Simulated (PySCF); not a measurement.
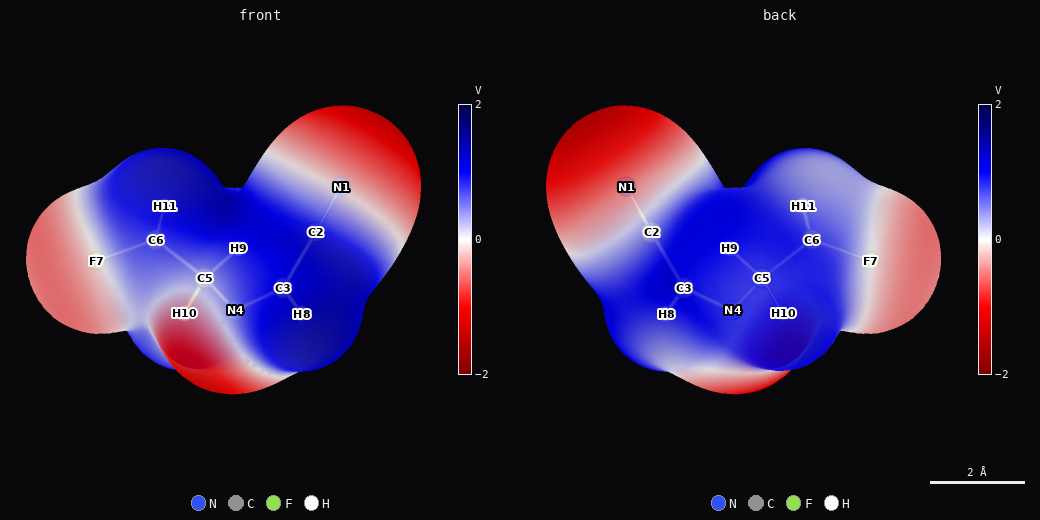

Figure 1: C4H4FN2 (SMILES N#C/C=N\C[CH]F) (doublet). The molecular electrostatic potential painted on the density surface at 0.002 e/bohr³, seen from the front and from behind; red is negative and blue positive.

Geometry: GFN2-xTB.

All numbers below come from PySCF 2.14.0, density-fitted response routines, UKS B3LYP, pcH-1 on C F H N, non-relativistic, mean-field spin-orbit, GIAO.

```tsv
atom	x (Å)	y (Å)	z (Å)
N	1.7758	2.2576	0.1356
C	1.6523	1.1201	0.2349
C	1.4676	-0.2809	0.3588
N	0.4930	-0.9613	-0.0865
C	-0.6205	-0.3332	-0.7578
C	-1.6163	-0.0903	0.2991
F	-2.6315	-0.9439	0.4354
H	2.2419	-0.8142	0.9006
H	-0.3353	0.6113	-1.2470
H	-1.0140	-1.0414	-1.4892
H	-1.4075	0.4789	1.1903
```

Describe the electrostatic potential map.

The most negative region (about −1.5 V, or −35 kcal/mol for a unit charge) lies over N1, the most positive (about +1.5 V, or +35 kcal/mol for a unit charge) over H8. N1 is a likely acceptor of a hydrogen bond.

Time and hardware: the PySCF run behind this (11 atoms in its input) took 37 s (wall time) on one thread of Arm Neoverse V1, with a peak memory of 0.74 GiB. The host was shared with other jobs, which can slow a run.
